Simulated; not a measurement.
# B3C: candidate structures, part 4 of 4

Aim: relax 2 candidate structures of B3C by the same steps and rank them by energy.

DFT PBE, scalar-relativistic, plane waves, PAW. The steps go on from the part before.

**8. The relaxation (candidate B)**

input.yaml reads:

```yaml
crystal:
  lattice:
    - [3.9070287512, 0.0, 0.0]
    - [-1.9535143756, 3.3835861519, 0.0]
    - [0.0, 0.0, 4.0492016015]
  atoms:
    - { symbol: B, position: [0.3703668194, 0.3703668194, 0.25] }
    - { symbol: B, position: [0.0, 0.3703668194, 0.75] }
    - { symbol: B, position: [0.6296331806, 0.0, 0.25] }
    - { symbol: B, position: [0.6296331806, 0.6296331806, 0.75] }
    - { symbol: B, position: [0.0, 0.6296331806, 0.25] }
    - { symbol: B, position: [0.3703668194, 0.0, 0.75] }
    - { symbol: C, position: [0.0, 0.0, 0.0] }
    - { symbol: C, position: [0.0, 0.0, 0.5] }
basis:
  ecutwfc: 420
kpoints:
  mp_grid: { grid: [12, 12, 10] }
hamiltonian:
  xc: pbe
scf:
  occupations: { method: gaussian, width: 0.1 }
output:
  forces: true
  stress: true
  eigenvalues: true
relax:
  adjacent_minimum: "off"
  f_tol: 0.01
  max_steps: 80
  cell: { stress_tol: 0.05 }
```

The run is started by

```bash
> dft run input.yaml --threads 1 --pin off --max-ram 2560MiB --backend cpu --events-out ev --progress --plain --runs-dir out
```

What it wrote:

```text
Warning: RAYON_NUM_THREADS=1 ignored (pool sized by the plan → 1); use --threads N
Engine: dft, aarch64-unknown-linux-gnu
Pseudopotentials: kind: paw
Pseudopotential: B, paw, valence charge 3, recommended cutoff 420 eV (normal), B.paw
Pseudopotential: C, paw, valence charge 4, recommended cutoff 420 eV (normal), C.paw
Functional definition: PBE
  parameter kappa = 0.804
  parameter beta = 0.06672455060314922
  exchange = pbe_x(kappa = kappa, mu = beta*pi^2/3)
  correlation = pbe_c(beta = beta)
Crystal: 8 atoms, lattice volume = 53.530 Å³
Basis set: ecut = 420 eV, 1057 PW (Γ), exchange–correlation on 54×54×60 points (8 copies of the dense FFT grid, shifted against one another)
Bands: 21, of which v1, the nominal top of the filled ones, is band 13 counted from 1 (12 counted from 0)
Symmetry: 24 space group operations
Space group: P63/mcm (ITA 193), of the structure as read, at distance tolerance 3.8e-5 Å
k-points: 114 of 1440
Non-local potential: B, projectors of the file, l = 0: 2, l = 1: 2, l = 2: 1
Non-local potential: C, projectors of the file, l = 0: 2, l = 1: 2, l = 2: 1
PAW form: soft (Blöchl's): semilocal exchange-correlation on the pseudo side does not see the compensation charge
PAW one-centre angular grid: B, 110 points (default); XC on 64 Gauss nodes
PAW one-centre angular grid: C, 110 points (default); XC on 64 Gauss nodes
Initial density: superposition of atomic densities (neutral atoms: chi_scale 0, normalization atom), corrected by the library's trained network
Initial wavefunctions: pseudopotential atomic-orbital guess
Functional: x = pbe(κ = 0.804, μ = 0.2195149727645171), c = pbe(β = 0.06672455060314922)
SCF iter   1: F=—  HF=-1422.039078 eV  |F-HF|=—  |Δ(HF+E_count)|=         —  Δρ=7.57e-3  dr2=2.37e-2  ethr=1.77e-3  ⟨swp⟩=4.8  Hψ=10998  notcnv=0  defer=27
preconditioner: auto → none  [metal: Δε(μ)=0.016 eV  Ē_g=10.823 eV  σ=0.100 eV  W_gap=0.09  n_scr=8 (ndim 8)  ℏωp=25.9 eV  f_vac=0.000  D(μ)=2.92/eV (n_scr^D=22)  sad-step TF]
SCF iter   2: F=—  HF=-1422.037678 eV  |F-HF|=—  |Δ(HF+E_count)|=   1.40e-3  Δρ=4.55e-3  dr2=9.26e-3  ethr=9.11e-5  ⟨swp⟩=1.0  Hψ=3307  notcnv=0  defer=31
SCF iter   3: F=—  HF=-1422.036123 eV  |F-HF|=—  |Δ(HF+E_count)|=   1.55e-3  Δρ=3.11e-4  dr2=3.88e-5  ethr=3.56e-5  ⟨swp⟩=2.8  Hψ=3872  notcnv=0  defer=31
SCF iter   4: F=—  HF=-1422.036145 eV  |F-HF|=—  |Δ(HF+E_count)|=   2.25e-5  Δρ=8.03e-5  dr2=3.69e-6  ethr=1.49e-7  ⟨swp⟩=2.1  Hψ=3413  notcnv=0  defer=31
SCF iter   5: F=—  HF=-1422.036146 eV  |F-HF|=—  |Δ(HF+E_count)|=   4.11e-7  Δρ=2.96e-5  dr2=3.51e-7  ethr=1.42e-8  ⟨swp⟩=2.6  Hψ=3580  notcnv=0  defer=31
SCF iter   6: F=-1422.036146 eV  HF=-1422.036146 eV  |F-HF|=2.13e-9  |Δ(HF+E_count)|=   1.89e-8  Δρ=6.83e-6  dr2=1.81e-8  ethr=3.85e-10  ⟨swp⟩=7.5  Hψ=9507  notcnv=0
SCF 1 converged in 6 iterations: F = -1422.036146 eV  dr2 = 1.81e-8
relax step   1: F+E_penalty+E_count = -1422.03614588 eV  Δ(F+E_penalty+E_count) = +0.000e0 eV  max|allowed force component| = 2.780e-1 eV/Å  Δτ_max = 0.0000 Å  P = -0.295 GPa  Ω = 53.530 Å³  (6 SCF iters, dr2 threshold 1.00e-7 eV, accepted)
Crystal: 8 atoms, lattice volume = 53.729 Å³
Initial density: handed on by an earlier stage of this run
Initial wavefunctions: those handed on with the density
iter 1 solved again at ethr=8.97e-5 eV; its pass at ethr=3.10e-3 eV (dr2=2.33e-2 eV) is discarded
SCF iter   1: F=—  HF=-1422.097673 eV  |F-HF|=—  |Δ(HF+E_count)|=         —  Δρ=5.16e-3  dr2=2.32e-2  ethr=8.97e-5  ⟨swp⟩=1.2  Hψ=13826  notcnv=0
preconditioner: auto → Kerker (q_TF=auto, 2.417 Å⁻¹)  [metal: Δε(μ)=0.005 eV  Ē_g=10.792 eV  σ=0.100 eV  W_gap=0.03  n_scr=20 (ndim 8)  ℏωp=25.8 eV  f_vac=0.000  D(μ)=2.90/eV (n_scr^D=22)]
SCF iter   2: F=—  HF=-1422.093135 eV  |F-HF|=—  |Δ(HF+E_count)|=   4.54e-3  Δρ=1.88e-3  dr2=2.37e-3  ethr=8.94e-5  ⟨swp⟩=2.3  Hψ=3363  notcnv=0
SCF iter   3: F=—  HF=-1422.092573 eV  |F-HF|=—  |Δ(HF+E_count)|=   5.62e-4  Δρ=7.29e-4  dr2=2.79e-4  ethr=9.10e-6  ⟨swp⟩=1.3  Hψ=2597  notcnv=0
SCF iter   4: F=—  HF=-1422.092520 eV  |F-HF|=—  |Δ(HF+E_count)|=   5.33e-5  Δρ=9.77e-5  dr2=2.78e-6  ethr=1.07e-6  ⟨swp⟩=2.4  Hψ=3927  notcnv=0
SCF iter   5: F=-1422.092520 eV  HF=-1422.092520 eV  |F-HF|=2.50e-8  |Δ(HF+E_count)|=   2.02e-7  Δρ=9.43e-6  dr2=5.17e-8  ethr=3.08e-9  ⟨swp⟩=5.3  Hψ=10074  notcnv=0
SCF 2 converged in 5 iterations: F = -1422.092520 eV  dr2 = 5.17e-8
relax step   2: F+E_penalty+E_count = -1422.09251992 eV  Δ(F+E_penalty+E_count) = -5.637e-2 eV  max|allowed force component| = 3.623e-1 eV/Å  Δτ_max = 0.0075 Å  P = -0.500 GPa  Ω = 53.729 Å³  energy of the carried Pulay correction = -5.374e-4 eV  (5 SCF iters, dr2 threshold 8.00e-7 eV, accepted)
Crystal: 8 atoms, lattice volume = 54.114 Å³
Basis set: ecut = 420 eV, 1071 PW (Γ), exchange–correlation on 54×54×60 points (8 copies of the dense FFT grid, shifted against one another)
iter 1 solved again at ethr=4.90e-4 eV; its pass at ethr=3.10e-3 eV (dr2=1.27e-1 eV) is discarded
SCF iter   1: F=—  HF=-1422.500657 eV  |F-HF|=—  |Δ(HF+E_count)|=         —  Δρ=1.18e-2  dr2=1.26e-1  ethr=4.90e-4  ⟨swp⟩=1.1  Hψ=14761  notcnv=0
preconditioner: auto → Kerker (q_TF=auto, 2.415 Å⁻¹)  [metal: Δε(μ)=0.005 eV  Ē_g=10.815 eV  σ=0.100 eV  W_gap=0.03  n_scr=20 (ndim 8)  ℏωp=25.7 eV  f_vac=0.000  D(μ)=3.26/eV (n_scr^D=28)]
SCF iter   2: F=—  HF=-1422.474022 eV  |F-HF|=—  |Δ(HF+E_count)|=   2.66e-2  Δρ=5.10e-3  dr2=2.10e-2  ethr=4.86e-4  ⟨swp⟩=2.6  Hψ=3331  notcnv=0
SCF iter   3: F=—  HF=-1422.468397 eV  |F-HF|=—  |Δ(HF+E_count)|=   5.63e-3  Δρ=1.54e-3  dr2=1.46e-3  ethr=8.09e-5  ⟨swp⟩=2.3  Hψ=3464  notcnv=0
SCF iter   4: F=—  HF=-1422.468035 eV  |F-HF|=—  |Δ(HF+E_count)|=   3.62e-4  Δρ=2.41e-4  dr2=1.84e-5  ethr=5.62e-6  ⟨swp⟩=2.7  Hψ=3945  notcnv=0
SCF iter   5: F=—  HF=-1422.468058 eV  |F-HF|=—  |Δ(HF+E_count)|=   2.28e-5  Δρ=2.84e-5  dr2=4.79e-7  ethr=3.08e-9  ⟨swp⟩=4.1  Hψ=12179  notcnv=0
SCF iter   6: F=-1422.468057 eV  HF=-1422.468057 eV  |F-HF|=1.82e-9  |Δ(HF+E_count)|=   6.09e-8  Δρ=4.35e-6  dr2=5.65e-9  ethr=1.84e-9  ⟨swp⟩=2.0  Hψ=7689  notcnv=0
SCF 3 converged in 6 iterations: F = -1422.468057 eV  dr2 = 5.65e-9
relax step   3: F+E_penalty+E_count = -1422.46805746 eV  Δ(F+E_penalty+E_count) = -3.755e-1 eV  max|allowed force component| = 4.719e-1 eV/Å  Δτ_max = 0.0248 Å  P = +0.078 GPa  Ω = 54.114 Å³  energy of the carried Pulay correction = -1.570e-3 eV  (6 SCF iters, dr2 threshold 8.00e-7 eV, accepted)
[... from here on, the SCF cycles and remarks between the steps are left out ...]
relax step   4: F+E_penalty+E_count = -1423.54382838 eV  Δ(F+E_penalty+E_count) = -1.076e0 eV  max|allowed force component| = 1.225e0 eV/Å  Δτ_max = 0.0361 Å  P = -0.601 GPa  Ω = 54.249 Å³  energy of the carried Pulay correction = -1.932e-3 eV  (6 SCF iters, dr2 threshold 8.00e-7 eV, accepted)
relax step   5: F+E_penalty+E_count = -1425.27467797 eV  Δ(F+E_penalty+E_count) = -1.731e0 eV  max|allowed force component| = 1.604e0 eV/Å  Δτ_max = 0.0225 Å  P = -4.775 GPa  Ω = 54.349 Å³  energy of the carried Pulay correction = -2.199e-3 eV  (6 SCF iters, dr2 threshold 8.00e-7 eV, accepted)
relax step   6: F+E_penalty+E_count = -1426.92639236 eV  Δ(F+E_penalty+E_count) = -1.652e0 eV  max|allowed force component| = 8.847e-1 eV/Å  Δτ_max = 0.0328 Å  P = -3.403 GPa  Ω = 53.537 Å³  energy of the carried Pulay correction = -1.973e-5 eV  (5 SCF iters, dr2 threshold 8.00e-7 eV, accepted)
relax step   7: F+E_penalty+E_count = -1427.90705108 eV  Δ(F+E_penalty+E_count) = -9.807e-1 eV  max|allowed force component| = 3.114e-2 eV/Å  Δτ_max = 0.0241 Å  P = +3.593 GPa  Ω = 51.472 Å³  energy of the carried Pulay correction = +5.670e-3 eV  (6 SCF iters, dr2 threshold 8.00e-7 eV, accepted)
relax step   8: F+E_penalty+E_count = -1428.07502353 eV  Δ(F+E_penalty+E_count) = -1.680e-1 eV  max|allowed force component| = 2.068e-1 eV/Å  Δτ_max = 0.0019 Å  P = +1.743 GPa  Ω = 51.336 Å³  energy of the carried Pulay correction = +6.054e-3 eV  (5 SCF iters, dr2 threshold 8.00e-7 eV, accepted)
relax step   9: F+E_penalty+E_count = -1428.08112033 eV  Δ(F+E_penalty+E_count) = -6.097e-3 eV  max|allowed force component| = 8.887e-2 eV/Å  Δτ_max = 0.0060 Å  P = +0.294 GPa  Ω = 51.505 Å³  energy of the carried Pulay correction = +5.577e-3 eV  (4 SCF iters, dr2 threshold 8.00e-7 eV, accepted)
relax step  10: F+E_penalty+E_count = -1428.08233757 eV  Δ(F+E_penalty+E_count) = -1.217e-3 eV  max|allowed force component| = 6.367e-3 eV/Å  Δτ_max = 0.0053 Å  P = +0.113 GPa  Ω = 51.470 Å³  energy of the carried Pulay correction = +5.675e-3 eV  (4 SCF iters, dr2 threshold 5.18e-7 eV, accepted)
relax step  11: F+E_penalty+E_count = -1428.08228231 eV  Δ(F+E_penalty+E_count) = +5.525e-5 eV  max|allowed force component| = 2.954e-5 eV/Å  Δτ_max = 0.0004 Å  P = +0.002 GPa  Ω = 51.496 Å³  energy of the carried Pulay correction = +5.604e-3 eV  (3 SCF iters, dr2 threshold 6.45e-8 eV, accepted)
relax step  12: F+E_penalty+E_count = -1428.25179456 eV  Δ(F+E_penalty+E_count) = -1.695e-1 eV  max|allowed force component| = 1.497e-2 eV/Å  Δτ_max = 0.0000 Å  P = +2.278 GPa  Ω = 51.496 Å³  stress off target by 6.32e0 GPa  SCF on the basis re-selected at this cell (its energy is not comparable with the rows above)  (6 SCF iters)
relax step  13: F+E_penalty+E_count = -1428.26035914 eV  Δ(F+E_penalty+E_count) = -8.565e-3 eV  max|allowed force component| = 5.368e-3 eV/Å  Δτ_max = 0.0018 Å  P = +0.178 GPa  Ω = 51.844 Å³  energy of the carried Pulay correction = -1.235e-3 eV  (5 SCF iters, dr2 threshold 8.00e-7 eV, accepted)
relax step  14: F+E_penalty+E_count = -1428.26028261 eV  Δ(F+E_penalty+E_count) = +7.653e-5 eV  max|allowed force component| = 3.625e-6 eV/Å  Δτ_max = 0.0002 Å  P = -0.004 GPa  Ω = 51.877 Å³  energy of the carried Pulay correction = -1.334e-3 eV  (4 SCF iters, dr2 threshold 1.43e-7 eV, accepted)
relax step  15: F+E_penalty+E_count = -1428.26177856 eV  Δ(F+E_penalty+E_count) = -1.496e-3 eV  max|allowed force component| = 2.905e-4 eV/Å  Δτ_max = 0.0000 Å  P = +0.025 GPa  Ω = 51.877 Å³  stress off target by 6.03e-2 GPa  SCF on the basis re-selected at this cell (its energy is not comparable with the rows above)  (4 SCF iters)
relax step  16: F+E_penalty+E_count = -1428.26176363 eV  Δ(F+E_penalty+E_count) = +1.493e-5 eV  max|allowed force component| = 6.126e-5 eV/Å  Δτ_max = 0.0000 Å  P = -0.000 GPa  Ω = 51.882 Å³  energy of the carried Pulay correction = -1.582e-5 eV  (3 SCF iters, dr2 threshold 9.10e-9 eV, accepted)
iter 1 solved again at ethr=1.92e-8 eV; its pass at ethr=3.10e-3 eV (dr2=4.98e-6 eV) is discarded
SCF iter   1: F=—  HF=-1428.261753 eV  |F-HF|=—  |Δ(HF+E_count)|=         —  Δρ=3.30e-6  dr2=6.50e-9  ethr=1.92e-8  ⟨swp⟩=3.6  Hψ=18705  notcnv=0
SCF iter   2: F=—  HF=-1428.261777 eV  |F-HF|=—  |Δ(HF+E_count)|=   2.38e-5  Δρ=2.09e-6  dr2=2.78e-9  ethr=2.50e-11  ⟨swp⟩=2.0  Hψ=3872  notcnv=0
SCF iter   3: F=-1428.261777 eV  HF=-1428.261777 eV  |F-HF|=6.37e-12  |Δ(HF+E_count)|=  1.39e-10  Δρ=3.57e-7  dr2=5.38e-11  ethr=1.00e-12  ⟨swp⟩=3.8  Hψ=10380  notcnv=0
SCF 17 converged in 3 iterations: F = -1428.261777 eV  dr2 = 5.38e-11
relax step  17: F+E_penalty+E_count = -1428.26177650 eV  Δ(F+E_penalty+E_count) = -1.287e-5 eV  max|allowed force component| = 4.069e-5 eV/Å  Δτ_max = 0.0000 Å  P = -0.000 GPa  Ω = 51.882 Å³  stress off target by 1.39e-3 GPa  SCF on the basis re-selected at this cell (its energy is not comparable with the rows above)  (3 SCF iters)
basis re-selected at this cell: Δ(F+E_penalty+E_count) = -1.287e-5 eV, ΔP = -0.000 GPa vs the last step (what re-selecting the basis moved, of the pressure what is left beyond the Pulay correction that the steps carried, after the strain that the cell walked since its last selection, with what the two solves' SCF thresholds leave and, on support functions, any second-order correction that the steps lacked; it is no measure of the basis error at this ecutwfc). This SCF's stress stands 1.39e-3 GPa from its target on what of the cell is left free (relax.cell.stress_tol is 5.00e-2 GPa) and its largest allowed force component is 4.07e-5 eV/Å (relax.f_tol is 1.00e-2 eV/Å): within both
SCF converged after 3 iterations
Free energy (F): -1428.261777 eV
Harris-Foulkes:  -1428.261777 eV  (|F-HF|=6.37e-12)
Internal energy: -1428.251632 eV  (E = F + TS)
E sigma→0 (E₀):  -1428.256704 eV
Entropy (-TS):   -0.010144 eV (-1.268 meV/atom)
Fermi energy:    12.676986 eV
--- Per-component energies (eV) ---
  E_band       = 106.456074
  E_kinetic    = 471.832988
  E_local      = -237.678783  (includes V_loc(G=0)·N_el)
  E_nonlocal   = 122.648892
  E_hartree    = 63.595195
  E_xc         = -289.755229
  E_vxc        = -349.503360  (∫ρ·V_xc dr)
  E_paw        = -668.736259  (= ΣΔE_a)
  E_vpaw       = -28.034084  (= ΣTr[D̂ρ^β])
  E_aug_tail   = 0.000002  (compensation charges beyond the density's cutoff)
  E_ewald      = -890.158439
  E_smearing   = -0.010144  (= −TS)
  E_closure    = 0.000000  (closes the sum)
  Σ components = -1428.261777   (vs F -1428.261777, Δ=0.00e0)
--- Forces (eV/Å), atoms counted from 1 ---
  atom   1  B      0.00002034     0.00003523     0.00000000
  atom   2  B     -0.00002034     0.00003523     0.00000000
  atom   3  B     -0.00004069    -0.00000000     0.00000000
  atom   4  B     -0.00002034    -0.00003523     0.00000000
  atom   5  B      0.00002034    -0.00003523     0.00000000
  atom   6  B      0.00004069     0.00000000     0.00000000
  atom   7  C     -0.00000000    -0.00000000     0.00000000
  atom   8  C      0.00000000    -0.00000000    -0.00000000
  max |Σ_I F_I| component: 1.85e-17 eV/Å
--- Stress (GPa, compression-positive) ---
        0.000040      -0.000000       0.000000
        0.000000       0.000040       0.000000
        0.000000       0.000000      -0.001390
  P = ⅓ Tr σ = -0.0004 GPa (-0.004 kbar)
--- Band table (eV; the first three rows and the last of 114) ---
  k-point 0: bands = ["-7.0124", "-3.1378", "-2.3979", "5.1898", "5.5356", "5.5356", "6.6005", "6.7565", "8.7263", "8.7263", "8.9332", "8.9332", "9.0522", "10.4104", "13.4285", "13.4285", "14.8247", "14.8247", "14.8869", "15.6170", "16.2425"]
  k-point 1: bands = ["-6.9699", "-3.6429", "-1.8156", "5.2067", "5.5706", "5.5706", "6.3287", "6.7062", "8.2427", "8.2427", "9.0798", "9.4431", "9.4431", "10.3696", "13.3389", "13.3389", "14.8718", "14.8718", "15.0080", "15.9706", "16.2583"]
  k-point 2: bands = ["-6.8425", "-4.3219", "-0.9055", "5.1837", "5.6763", "5.6763", "5.6958", "6.5661", "7.7074", "7.7074", "9.1614", "10.0531", "10.0531", "10.2545", "13.0926", "13.0926", "15.0105", "15.0105", "15.3590", "16.2727", "16.2727"]
  k-point 113: bands = ["-3.9998", "-3.9998", "0.8617", "0.8617", "0.8617", "0.8617", "3.9508", "3.9508", "8.6636", "8.6636", "8.6636", "8.6636", "14.6314", "14.6314", "14.6314", "14.6314", "15.0946", "15.0946", "21.7519", "21.7519", "21.7519"]
--- Relaxed structure (14 steps of the walk, 14 accepted, 3 SCFs on fresh bases) ---
  F+E_penalty+E_count = -1428.26177650 eV   max|allowed force component| = 4.069e-5 eV/Å   (the final SCF, on the basis selected at the relaxed cell)
  cell:  # Å, volume = 51.8818 Å³
    - [3.3743210538834787, 2.3813520126107973e-34, 0.0]
    - [-1.6871605269417393, 2.922247753187772, 0.0]
    - [0.0, 0.0, 5.261523757549465]
  atoms:
    - { symbol: B, position: [0.3362783975837724, 0.3362783975837724, 0.25] }
    - { symbol: B, position: [0.0, 0.3362783975837724, 0.75] }
    - { symbol: B, position: [0.6637216024162275, 2.483957565101949e-19, 0.25] }
    - { symbol: B, position: [0.6637216024162276, 0.6637216024162277, 0.75] }
    - { symbol: B, position: [1.1102230246251565e-16, 0.6637216024162277, 0.25] }
    - { symbol: B, position: [0.3362783975837724, 2.483957565101949e-19, 0.75] }
    - { symbol: C, position: [-1.4903064086620917e-21, 2.4839575651019496e-19, -5.95159339775293e-35] }
    - { symbol: C, position: [-1.4903064086620436e-21, 2.4839575651019506e-19, 0.5] }
```

Run time: 1.9 min. Hardware: 1 thread of Arm Neoverse V2, shared host; peak memory 0.38 GiB.

Relaxation path:

```
step  energy from step 1 (eV/cell)  largest force component (eV/Å)  pressure (GPa)  volume (Å³)
   1                        0.0000                          0.2780           -0.29        53.53
   2                       -0.0564                          0.3623           -0.50        53.73
   3                       -0.4319                          0.4719            0.08        54.11
   4                       -1.5077                          1.2249           -0.60        54.25
   5                       -3.2385                          1.6045           -4.77        54.35
   6                       -4.8902                          0.8847           -3.40        53.54
   7                       -5.8709                          0.0311            3.59        51.47
   8                       -6.0389                          0.2068            1.74        51.34
   9                       -6.0450                          0.0889            0.29        51.51
  10                       -6.0462                          0.0064            0.11        51.47
  11                       -6.0461                          0.0000            0.00        51.50
  12                       -6.2156                          0.0150            2.28        51.50
  13                       -6.2242                          0.0054            0.18        51.84
  14                       -6.2241                          0.0000            0.00        51.88
  15                       -6.2256                          0.0003            0.03        51.88
  16                       -6.2256                          0.0001            0.00        51.88
  17                       -6.2256                          0.0000            0.00        51.88
```

Step 1 is the start. Steps 12, 15, 17 each repeat the geometry before them on a plane-wave basis chosen anew, so the energy can jump there without any move.

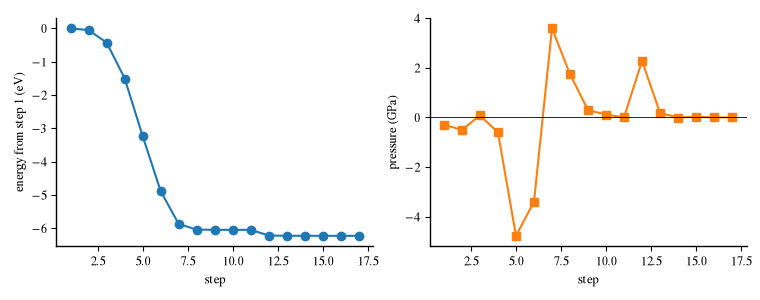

Energy and pressure along the relaxation.

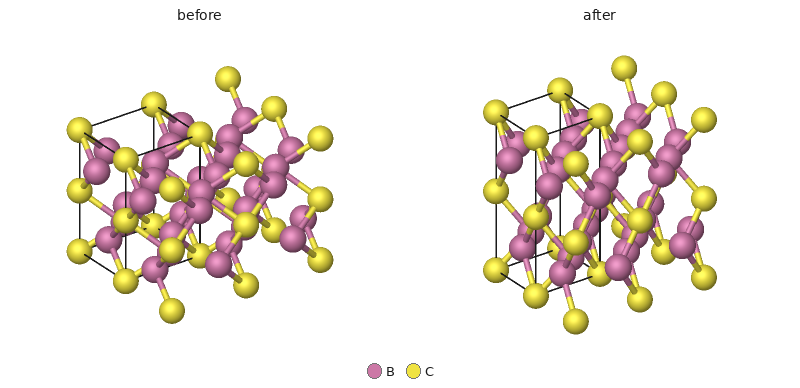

The structure before (left) and after (right) the relaxation, drawn at the same scale.

|  | before | after | change |
| --- | --- | --- | --- |
| a (Å) | 3.907 | 3.374 | -13.6 % |
| b (Å) | 3.907 | 3.374 | -13.6 % |
| c (Å) | 4.049 | 5.262 | +29.9 % |
| volume (Å³/atom) | 6.69 | 6.49 | -3.1 % |
| shortest distance (Å) | 1.766 | 1.737 | -1.6 % |
| space group (0.01 Å) | P6_3/mcm | P6_3/mcm | same |

The run keeps the 24 symmetry operations of the start, so it could not have lowered the symmetry.

**9. Results**

What follows sums up all 4 parts.

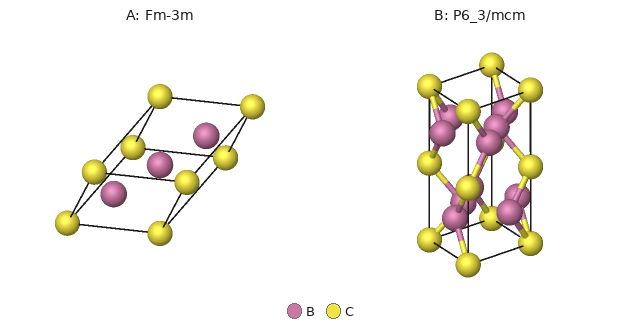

The relaxed structures, one cell each, at one scale.

Formation energies count from the elements, computed with the same settings in runs not shown here.

| candidate | start | space group at the end | atoms | volume (Å³/atom) | energy above the lowest (meV/atom) | gap on the mesh (eV) | formation energy (eV/atom) |
| --- | --- | --- | --- | --- | --- | --- | --- |
| B | RuBr3 type (P6_3/mcm, No. 193) | P6_3/mcm | 8 | 6.49 | 0.0 | 0.00 | +1.140 |
| A | BiF3 (D0_3) type (Fm-3m, No. 225) | Fm-3m | 4 | 6.46 | 1269.8 | 0.00 | +2.410 |

**Reading.** The lowest is B, in P6_3/mcm; A follows 1270 meV/atom higher. Other structures, not tried here, may lie lower. The lowest formation energy here, +1.14 eV/atom, is positive, so the elements lie lower than the structures tried; another structure of the compound can lie lower.
